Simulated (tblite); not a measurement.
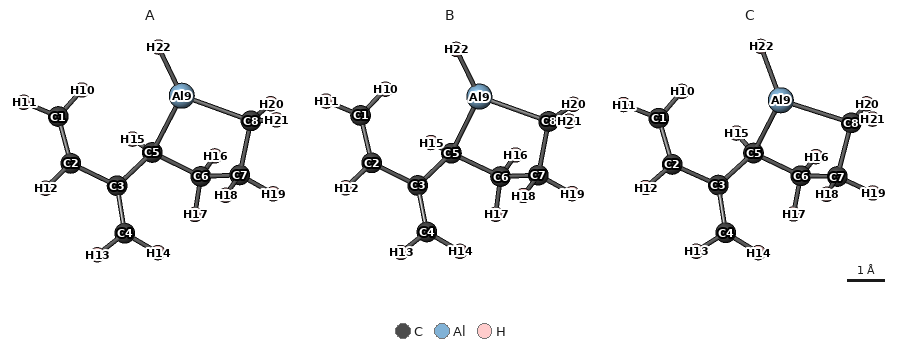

3 geometries from one relaxation of C8H13Al, in shuffled order. Style: ball-and-stick. Shown at a tilt.

Computed with GFN2-xTB geometry optimisation, gas phase (tblite). 

Question: Put them in the order of the run, from the start to the converged end.

Answer: C, A, B. They are steps 0, 13, 73, at +58.0 kJ/mol, +3.72 kJ/mol relative to the last. After 73 geometry steps the energy has fallen by 58.0 kJ/mol. The atom that moves furthest after the best rigid fit is H15 (0.35 Å). By element the largest moves are H 0.35 Å, Al 0.25 Å, C 0.12 Å. Near-neighbour distances that change, for instance: C6–C7 1.483 → 1.538 Å, C5–C6 1.493 → 1.539 Å, Al9–H22 1.578 → 1.539 Å, C7–H19 1.122 → 1.094 Å. Among the angles between lasting bonds that change: Al9–C5–H15 104.5° → 115.1°, H20–C8–H21 115.7° → 105.4°, C6–C7–H18 117.2° → 108.5°.

The GFN2-xTB geometry optimisation behind this (22 atoms in its input) took 0.68 s on one thread of Arm Neoverse V1, with a peak memory of 0.18 GiB. The host was shared, so the time is rough.
